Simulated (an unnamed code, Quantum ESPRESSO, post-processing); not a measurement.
# Ni(111), 5 layers against a metal electrode, part 5 of 7

How does the Fermi level of Ni(111), 5 layers move as charge is added against a counter-electrode?

Quantum ESPRESSO 7.5; plane-wave DFT, PBEsol, GBRV ultrasoft pseudopotentials; geometry by the unnamed code with PAW datasets.

So far. Step 7 (SCF with pw.x): The electrode's potential over the Fermi level goes from 3.984 to 5.168 eV, the far face's from 5.170 to 5.181 eV. Step 8 (Self-consistent run: charge 0.008 e): The electrode's potential over the Fermi level goes from 5.168 to 6.366 eV, the far face's from 5.181 to 5.187 eV.

## Step 9: Self-consistent run: charge 0.0161 e

Input file q4.in:

```
&control
  prefix = 'q4'
  outdir = './out'
  pseudo_dir = './pseudo'
  calculation = 'scf'
  tprnfor = .true.
/
&system
  ibrav = 0
  nat = 5
  ntyp = 1
  ecutwfc = 40
  ecutrho = 200
  occupations = 'smearing'
  smearing = 'mv'
  degauss = 0.02
  assume_isolated = 'esm'
  esm_bc = 'bc3'
  tot_charge = 0.0161
  nspin = 2
  starting_magnetization(1) = 0.12
/
&electrons
  conv_thr = 1e-08
  mixing_beta = 0.4
  electron_maxstep = 120
  mixing_mode = 'local-TF'
  startingpot = 'file'
/
ATOMIC_SPECIES
  Ni  58.6934  ni_pbesol_v1.4.uspp.F.UPF
CELL_PARAMETERS angstrom
  2.48901586975992 0.00000000000000 0.00000000000000
  1.24450793487996 2.15555097363471 0.00000000000000
  0.00000000000000 0.00000000000000 23.12909179020000
ATOMIC_POSITIONS crystal
  Ni  0.666666666667 0.666666666667 -0.110250614693
  Ni  0.000000000000 0.000000000000 -0.022384088593
  Ni  0.333333333333 0.333333333333 0.065482437507
  Ni  0.666666666667 0.666666666667 0.153310436411
  Ni  -0.000000000000 0.000000000000 0.239957393810
K_POINTS automatic
  12 12 1 0 0 0
```

Run with:

```console
cp -r out/q3.save out/q4.save
OMP_NUM_THREADS=1 mpirun -n 8 pw.x -nk 8 -in q4.in > q4.out
```

Log:

```text
[banner, memory and clock lines left out]
Program PWSCF v.7.5 starts
[...]
Message from routine setup:
[...]
number of electrons       =        89.98
     number of Kohn-Sham states=           54
     kinetic-energy cutoff     =      40.0000  Ry
     charge density cutoff     =     200.0000  Ry
[...]
number of k points=    19  Marzari-Vanderbilt smearing, width (Ry)=  0.0200
[...]
Dense  grid:    40109 G-vectors     FFT dimensions: (  24,  24, 200)
[...]
The initial density is read from file :
[...]
negative rho (up, down):  2.209E-04 2.757E-04
     Starting wfcs are   65 randomized atomic wfcs
[...]
negative rho (up, down):  3.212E-04 3.217E-04
[...]
estimated scf accuracy    <      10.55858271 Ry
     total magnetization       =     3.53 Bohr mag/cell
     absolute magnetization    =     4.07 Bohr mag/cell
[...]
negative rho (up, down):  4.247E-04 4.546E-04
[...]
estimated scf accuracy    <      16.54148489 Ry
     total magnetization       =     2.85 Bohr mag/cell
     absolute magnetization    =     3.40 Bohr mag/cell
[...]
negative rho (up, down):  4.412E-04 4.390E-04
[...]
estimated scf accuracy    <       2.15206076 Ry
     total magnetization       =     3.49 Bohr mag/cell
     absolute magnetization    =     4.00 Bohr mag/cell
[...]
negative rho (up, down):  4.622E-04 4.613E-04
[...]
estimated scf accuracy    <       0.21850800 Ry
     total magnetization       =     3.55 Bohr mag/cell
     absolute magnetization    =     4.06 Bohr mag/cell
[...]
negative rho (up, down):  4.395E-04 4.382E-04
[...]
estimated scf accuracy    <       0.11372155 Ry
     total magnetization       =     3.56 Bohr mag/cell
     absolute magnetization    =     4.08 Bohr mag/cell
[...]
negative rho (up, down):  3.561E-04 3.538E-04
[...]
estimated scf accuracy    <       0.06025357 Ry
     total magnetization       =     3.58 Bohr mag/cell
     absolute magnetization    =     4.10 Bohr mag/cell
[...]
negative rho (up, down):  2.723E-04 2.777E-04
[...]
estimated scf accuracy    <       0.05976960 Ry
     total magnetization       =     3.58 Bohr mag/cell
     absolute magnetization    =     4.11 Bohr mag/cell
[...]
negative rho (up, down):  1.438E-04 1.645E-04
[...]
estimated scf accuracy    <       0.12379068 Ry
     total magnetization       =     3.59 Bohr mag/cell
     absolute magnetization    =     4.12 Bohr mag/cell
[...]
negative rho (up, down):  6.158E-05 8.582E-05
[...]
estimated scf accuracy    <       0.02953015 Ry
     total magnetization       =     3.59 Bohr mag/cell
     absolute magnetization    =     4.12 Bohr mag/cell
[...]
negative rho (up, down):  3.091E-05 5.213E-05
[...]
estimated scf accuracy    <       0.01360081 Ry
     total magnetization       =     3.60 Bohr mag/cell
     absolute magnetization    =     4.13 Bohr mag/cell
[...]
negative rho (up, down):  1.555E-05 3.224E-05
[...]
estimated scf accuracy    <       0.00265436 Ry
     total magnetization       =     3.60 Bohr mag/cell
     absolute magnetization    =     4.14 Bohr mag/cell
[...]
negative rho (up, down):  2.062E-05 4.138E-05
[...]
estimated scf accuracy    <       0.00015338 Ry
     total magnetization       =     3.60 Bohr mag/cell
     absolute magnetization    =     4.14 Bohr mag/cell
[...]
negative rho (up, down):  2.366E-05 4.729E-05
[...]
estimated scf accuracy    <       0.00095670 Ry
     total magnetization       =     3.60 Bohr mag/cell
     absolute magnetization    =     4.14 Bohr mag/cell
[...]
negative rho (up, down):  3.771E-05 6.938E-05
[...]
estimated scf accuracy    <       0.00036713 Ry
     total magnetization       =     3.60 Bohr mag/cell
     absolute magnetization    =     4.14 Bohr mag/cell
[...]
negative rho (up, down):  4.791E-05 8.349E-05
[...]
estimated scf accuracy    <       0.00010211 Ry
     total magnetization       =     3.60 Bohr mag/cell
     absolute magnetization    =     4.14 Bohr mag/cell
[...]
negative rho (up, down):  6.261E-05 1.035E-04
[...]
estimated scf accuracy    <       0.00028252 Ry
     total magnetization       =     3.60 Bohr mag/cell
     absolute magnetization    =     4.14 Bohr mag/cell
[...]
negative rho (up, down):  1.270E-04 1.797E-04
[...]
estimated scf accuracy    <       0.00037218 Ry
     total magnetization       =     3.60 Bohr mag/cell
     absolute magnetization    =     4.14 Bohr mag/cell
[...]
negative rho (up, down):  1.097E-04 1.615E-04
[...]
estimated scf accuracy    <       0.00012446 Ry
     total magnetization       =     3.60 Bohr mag/cell
     absolute magnetization    =     4.14 Bohr mag/cell
[...]
negative rho (up, down):  1.635E-04 2.190E-04
[...]
estimated scf accuracy    <       0.00015187 Ry
     total magnetization       =     3.60 Bohr mag/cell
     absolute magnetization    =     4.14 Bohr mag/cell
[...]
negative rho (up, down):  1.951E-04 2.512E-04
[...]
estimated scf accuracy    <       0.00000669 Ry
     total magnetization       =     3.60 Bohr mag/cell
     absolute magnetization    =     4.14 Bohr mag/cell
[...]
negative rho (up, down):  2.001E-04 2.566E-04
[...]
estimated scf accuracy    <       0.00000989 Ry
     total magnetization       =     3.60 Bohr mag/cell
     absolute magnetization    =     4.14 Bohr mag/cell
[...]
negative rho (up, down):  2.155E-04 2.720E-04
[...]
estimated scf accuracy    <       0.00000112 Ry
     total magnetization       =     3.60 Bohr mag/cell
     absolute magnetization    =     4.14 Bohr mag/cell
[...]
negative rho (up, down):  2.140E-04 2.706E-04
[...]
estimated scf accuracy    <       0.00000016 Ry
     total magnetization       =     3.60 Bohr mag/cell
     absolute magnetization    =     4.14 Bohr mag/cell
[...]
negative rho (up, down):  2.141E-04 2.707E-04
[...]
estimated scf accuracy    <       0.00000059 Ry
     total magnetization       =     3.60 Bohr mag/cell
     absolute magnetization    =     4.14 Bohr mag/cell
[...]
negative rho (up, down):  2.159E-04 2.727E-04
[...]
estimated scf accuracy    <       0.00000030 Ry
     total magnetization       =     3.60 Bohr mag/cell
     absolute magnetization    =     4.14 Bohr mag/cell
[...]
negative rho (up, down):  2.227E-04 2.795E-04
[...]
estimated scf accuracy    <       0.00000007 Ry
     total magnetization       =     3.60 Bohr mag/cell
     absolute magnetization    =     4.14 Bohr mag/cell
[...]
negative rho (up, down):  2.253E-04 2.821E-04
[...]
the Fermi energy is    -7.5916 ev
!    total energy              =   -1715.30022918 Ry
     estimated scf accuracy    <          5.1E-09 Ry
     smearing contrib. (-TS)   =      -0.00022181 Ry
     internal energy E=F+TS    =   -1715.30000737 Ry
[...]
one-electron contribution = -169478.64296900 Ry
     hartree contribution      =   84712.93130407 Ry
     xc contribution           =    -175.75007911 Ry
     ewald contribution        =   83226.16173667 Ry
     total magnetization       =     3.60 Bohr mag/cell
     absolute magnetization    =     4.14 Bohr mag/cell
     convergence has been achieved in  27 iterations
     negative rho (up, down):  2.253E-04 2.821E-04
[...]
Total force =     0.024253     Total SCF correction =     0.000501
[...]
```

Read from the output:

- Fermi energy: -7.592 eV
- magnetization: 3.6 μB
- site moments: 0.7726, 0.7736, 0.7314, 0.7751, 0.7777 μB
- vacuum line at the lower end of the cell, over the Fermi level: 5.180 eV
- slope of the potential above: 0.5434 eV/Å
- vacuum line at the upper end of the cell, over the Fermi level: 7.592 eV

The electrode's potential over the Fermi level goes from 6.366 to 7.592 eV, the far face's from 5.187 to 5.180 eV.

## Step 10: Ground state: charge 0.0322 e

q5.in, as its differences from the input of step 9:

```diff
@@ -1,3 +1,3 @@
 &control
-  prefix = 'q4'
+  prefix = 'q5'
   outdir = './out'
@@ -18,3 +18,3 @@
   esm_bc = 'bc3'
-  tot_charge = 0.0161
+  tot_charge = 0.0322
   nspin = 2
```

Run with:

```console
cp -r out/q4.save out/q5.save
OMP_NUM_THREADS=1 mpirun -n 8 pw.x -nk 8 -in q5.in > q5.out
```

Log:

```text
[banner, memory and clock lines left out]
Program PWSCF v.7.5 starts
[...]
Message from routine setup:
[...]
number of electrons       =        89.97
     number of Kohn-Sham states=           54
     kinetic-energy cutoff     =      40.0000  Ry
     charge density cutoff     =     200.0000  Ry
[...]
number of k points=    19  Marzari-Vanderbilt smearing, width (Ry)=  0.0200
[...]
Dense  grid:    40109 G-vectors     FFT dimensions: (  24,  24, 200)
[...]
The initial density is read from file :
[...]
negative rho (up, down):  2.253E-04 2.820E-04
     Starting wfcs are   65 randomized atomic wfcs
[...]
negative rho (up, down):  6.853E-04 6.499E-04
[...]
estimated scf accuracy    <      30.66261496 Ry
     total magnetization       =     2.70 Bohr mag/cell
     absolute magnetization    =     3.25 Bohr mag/cell
[...]
negative rho (up, down):  1.173E-03 1.131E-03
[...]
estimated scf accuracy    <      15.29185420 Ry
     total magnetization       =     2.86 Bohr mag/cell
     absolute magnetization    =     3.32 Bohr mag/cell
[...]
negative rho (up, down):  1.161E-03 1.160E-03
[...]
estimated scf accuracy    <       4.34164796 Ry
     total magnetization       =     3.19 Bohr mag/cell
     absolute magnetization    =     3.64 Bohr mag/cell
[...]
negative rho (up, down):  8.755E-04 9.147E-04
[...]
estimated scf accuracy    <       1.59133320 Ry
     total magnetization       =     3.42 Bohr mag/cell
     absolute magnetization    =     3.89 Bohr mag/cell
[...]
negative rho (up, down):  9.089E-04 9.134E-04
[...]
estimated scf accuracy    <       4.44253825 Ry
     total magnetization       =     3.49 Bohr mag/cell
     absolute magnetization    =     3.98 Bohr mag/cell
[...]
negative rho (up, down):  8.869E-04 8.546E-04
[...]
estimated scf accuracy    <       0.28913933 Ry
     total magnetization       =     3.57 Bohr mag/cell
     absolute magnetization    =     4.07 Bohr mag/cell
[...]
negative rho (up, down):  6.438E-04 6.197E-04
[...]
estimated scf accuracy    <       0.45635677 Ry
     total magnetization       =     3.58 Bohr mag/cell
     absolute magnetization    =     4.08 Bohr mag/cell
[...]
negative rho (up, down):  2.820E-04 2.811E-04
[...]
estimated scf accuracy    <       0.55753090 Ry
     total magnetization       =     3.58 Bohr mag/cell
     absolute magnetization    =     4.08 Bohr mag/cell
[...]
negative rho (up, down):  6.296E-05 8.123E-05
[...]
estimated scf accuracy    <       0.24327644 Ry
     total magnetization       =     3.59 Bohr mag/cell
     absolute magnetization    =     4.09 Bohr mag/cell
[...]
negative rho (up, down):  5.693E-06 1.272E-05
[...]
estimated scf accuracy    <       0.14840010 Ry
     total magnetization       =     3.59 Bohr mag/cell
     absolute magnetization    =     4.10 Bohr mag/cell
[...]
negative rho (up, down):  1.902E-06 5.224E-06
[...]
estimated scf accuracy    <       0.03422694 Ry
     total magnetization       =     3.59 Bohr mag/cell
     absolute magnetization    =     4.11 Bohr mag/cell
[...]
negative rho (up, down):  2.551E-06 5.962E-06
[...]
estimated scf accuracy    <       0.00300833 Ry
     total magnetization       =     3.60 Bohr mag/cell
     absolute magnetization    =     4.13 Bohr mag/cell
[...]
negative rho (up, down):  2.460E-06 5.878E-06
[...]
estimated scf accuracy    <       0.00223694 Ry
     total magnetization       =     3.60 Bohr mag/cell
     absolute magnetization    =     4.13 Bohr mag/cell
[...]
negative rho (up, down):  3.387E-06 8.011E-06
[...]
estimated scf accuracy    <       0.00072709 Ry
     total magnetization       =     3.60 Bohr mag/cell
     absolute magnetization    =     4.13 Bohr mag/cell
[...]
negative rho (up, down):  8.310E-06 1.907E-05
[...]
estimated scf accuracy    <       0.00055025 Ry
     total magnetization       =     3.61 Bohr mag/cell
     absolute magnetization    =     4.14 Bohr mag/cell
[...]
negative rho (up, down):  9.364E-06 2.127E-05
[...]
estimated scf accuracy    <       0.00178764 Ry
     total magnetization       =     3.61 Bohr mag/cell
     absolute magnetization    =     4.15 Bohr mag/cell
[...]
negative rho (up, down):  2.615E-05 5.034E-05
[...]
estimated scf accuracy    <       0.00010572 Ry
     total magnetization       =     3.61 Bohr mag/cell
     absolute magnetization    =     4.15 Bohr mag/cell
[...]
negative rho (up, down):  4.889E-05 8.559E-05
[...]
estimated scf accuracy    <       0.00081116 Ry
     total magnetization       =     3.61 Bohr mag/cell
     absolute magnetization    =     4.15 Bohr mag/cell
[...]
negative rho (up, down):  1.183E-04 1.713E-04
[...]
estimated scf accuracy    <       0.00002768 Ry
     total magnetization       =     3.61 Bohr mag/cell
     absolute magnetization    =     4.15 Bohr mag/cell
[...]
negative rho (up, down):  1.930E-04 2.511E-04
[...]
estimated scf accuracy    <       0.00021739 Ry
     total magnetization       =     3.61 Bohr mag/cell
     absolute magnetization    =     4.15 Bohr mag/cell
[...]
negative rho (up, down):  2.024E-04 2.617E-04
[...]
estimated scf accuracy    <       0.00002249 Ry
     total magnetization       =     3.61 Bohr mag/cell
     absolute magnetization    =     4.15 Bohr mag/cell
[...]
negative rho (up, down):  2.032E-04 2.633E-04
[...]
estimated scf accuracy    <       0.00000409 Ry
     total magnetization       =     3.61 Bohr mag/cell
     absolute magnetization    =     4.15 Bohr mag/cell
[...]
negative rho (up, down):  2.048E-04 2.651E-04
[...]
estimated scf accuracy    <       0.00000030 Ry
     total magnetization       =     3.61 Bohr mag/cell
     absolute magnetization    =     4.15 Bohr mag/cell
[...]
negative rho (up, down):  2.036E-04 2.640E-04
[...]
estimated scf accuracy    <       0.00000022 Ry
     total magnetization       =     3.61 Bohr mag/cell
     absolute magnetization    =     4.15 Bohr mag/cell
[...]
negative rho (up, down):  2.121E-04 2.727E-04
[...]
estimated scf accuracy    <       0.00000088 Ry
     total magnetization       =     3.61 Bohr mag/cell
     absolute magnetization    =     4.15 Bohr mag/cell
[...]
negative rho (up, down):  2.186E-04 2.794E-04
[...]
estimated scf accuracy    <       0.00000038 Ry
     total magnetization       =     3.61 Bohr mag/cell
     absolute magnetization    =     4.15 Bohr mag/cell
[...]
negative rho (up, down):  2.238E-04 2.845E-04
[...]
estimated scf accuracy    <       0.00000020 Ry
     total magnetization       =     3.61 Bohr mag/cell
     absolute magnetization    =     4.15 Bohr mag/cell
[...]
negative rho (up, down):  2.308E-04 2.915E-04
[...]
estimated scf accuracy    <       0.00000001 Ry
     total magnetization       =     3.61 Bohr mag/cell
     absolute magnetization    =     4.15 Bohr mag/cell
[...]
negative rho (up, down):  2.309E-04 2.916E-04
[...]
estimated scf accuracy    <       0.00000007 Ry
     total magnetization       =     3.61 Bohr mag/cell
     absolute magnetization    =     4.15 Bohr mag/cell
[...]
negative rho (up, down):  2.330E-04 2.937E-04
[...]
the Fermi energy is   -10.0582 ev
!    total energy              =   -1715.28979537 Ry
     estimated scf accuracy    <          5.2E-09 Ry
     smearing contrib. (-TS)   =      -0.00021087 Ry
     internal energy E=F+TS    =   -1715.28958450 Ry
[...]
one-electron contribution = -169462.34234467 Ry
     hartree contribution      =   84696.63466158 Ry
     xc contribution           =    -175.74363809 Ry
     ewald contribution        =   83226.16173667 Ry
     total magnetization       =     3.61 Bohr mag/cell
     absolute magnetization    =     4.15 Bohr mag/cell
     convergence has been achieved in  30 iterations
     negative rho (up, down):  2.330E-04 2.937E-04
[...]
Total force =     0.023993     Total SCF correction =     0.000855
[...]
```

Read from the output:

```
Fermi energy                                                   : -10.06 eV
magnetization                                                  : 3.61 μB
absolute magnetization                                         : 4.15 μB
site moments                                                   : 0.7735, 0.7741, 0.7319, 0.7775, 0.7839 μB
vacuum line at the lower end of the cell, over the Fermi level : 5.191 eV
slope of the potential above                                   : 1.087 eV/Å
vacuum line at the upper end of the cell, over the Fermi level : 10.06 eV
```

The electrode's potential over the Fermi level goes from 7.592 to 10.058 eV, the far face's from 5.180 to 5.191 eV.

Gauss's law asks for a slope of 180.95 q/A = 1.086 eV/Å in the gap; the run gives 1.087.

Each curve counts from the Fermi level of its own run.

The potential energy (potential at -0.0161 e) oscillates, so the rows of the table below give means over windows of 2.02 Å about each position, cut where the curve ends. Its maxima inside the range that stand out by 2 % of the span (Å: eV): -1.5: -0.0861, 0.5: -0.177, 2.5: -0.160, 4.5: -0.338, 7.8: 4.67. Its minima: -2.5: -25.2, -0.5: -25.0, 1.5: -25.3, 3.6: -25.2, 5.5: -25.2.

The runs together. Table of potential energy by z; means over each step:

```tsv
z (Å)	potential at -0.0161 e (eV)	potential at -0.008 e (eV)	potential at 0 e (eV)	potential at 0.008 e (eV)	potential at 0.0161 e (eV)	potential at 0.0322 e (eV)
-10.55	5.18	5.17	5.18	5.19	5.18	5.19
-8.53	5.18	5.17	5.18	5.19	5.18	5.19
-6.51	5.17	5.17	5.18	5.18	5.18	5.19
-4.49	4.39	4.39	4.40	4.40	4.40	4.41
-2.47	-10.7	-10.7	-10.7	-10.7	-10.7	-10.7
-0.45	-10.9	-10.9	-10.9	-10.9	-10.9	-10.9
1.57	-10.9	-10.9	-10.9	-10.9	-10.9	-10.9
3.59	-10.9	-10.9	-10.9	-10.9	-10.9	-10.9
5.61	-10.5	-10.6	-10.6	-10.6	-10.6	-10.6
7.63	4.30	4.46	4.62	4.80	4.99	5.38
9.65	3.84	4.50	5.16	5.85	6.55	7.98
```

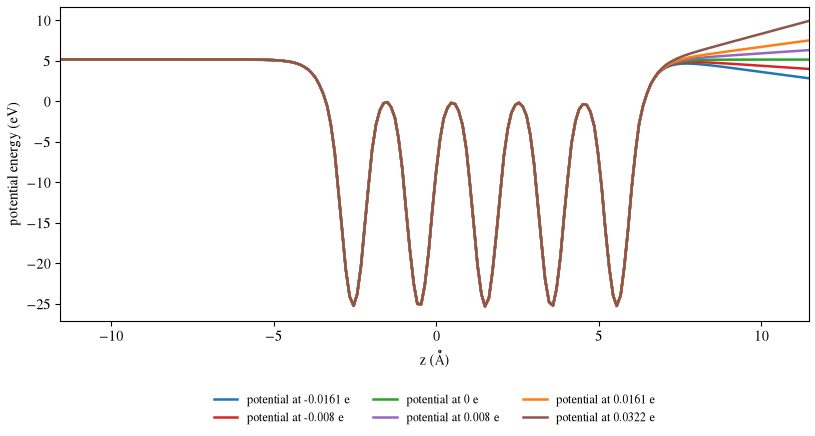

Potential energy, plotted against z.

## Step 11: Potential against charge, and the capacitance

Numbers from this step:

* mean capacitance (straight-line fit): 1.987 μF/cm²
* effective gap ε₀/C: 4.457 Å

The electrode's potential less the Fermi level by charge of the slab:

```tsv
charge of the slab (1e13 e/cm²)	electrode's potential less the Fermi level (eV)
-3.00	2.80
-1.49	3.98
0.00	5.17
1.49	6.37
3.00	7.59
6.00	10.1
```

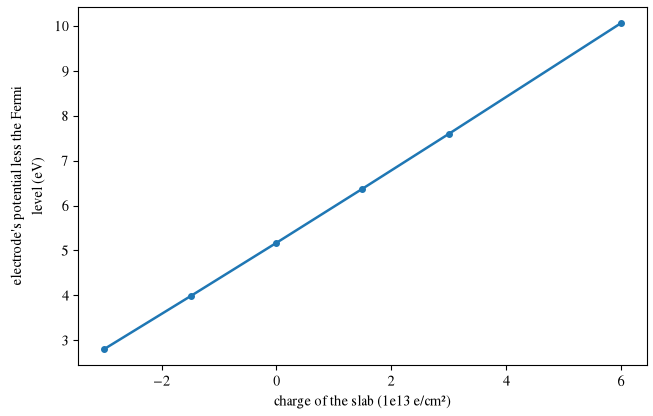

Electrode's potential less the Fermi level, plotted against charge of the slab.

The differential capacitance by charge of the slab:

```tsv
charge of the slab (1e13 e/cm²)	differential capacitance (μF/cm²)
-2.25	2.04
-0.75	2.02
0.75	1.99
2.25	1.97
4.50	1.95
```

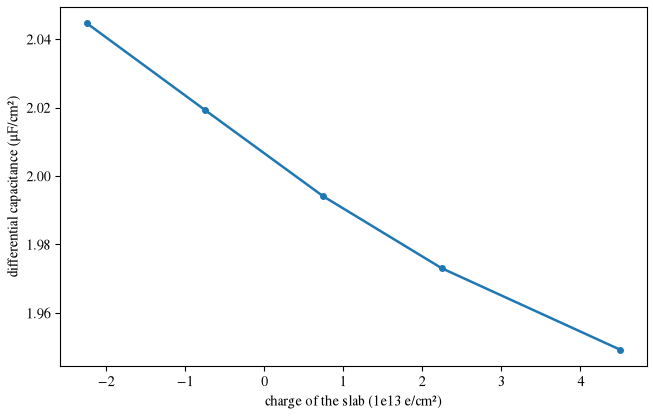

Differential capacitance, plotted against charge of the slab.

[end of part 5 of 7]

[Logs are printed without paths, hosts, clocks, repeated set-up lines and the standing remarks that a program may print on its own settings, such as how far it seeks lower states.]

[Hosts, paths, dates, database ids (printed as entryN), source tags and the programs' standing remarks are cut or masked in the printed files.]

[Maps of the electrostatic potential energy from the unnamed code leave out the sawtooth potential of an applied field or a dipole correction, so their vacuum need not be flat; planar profiles and work functions include it.]
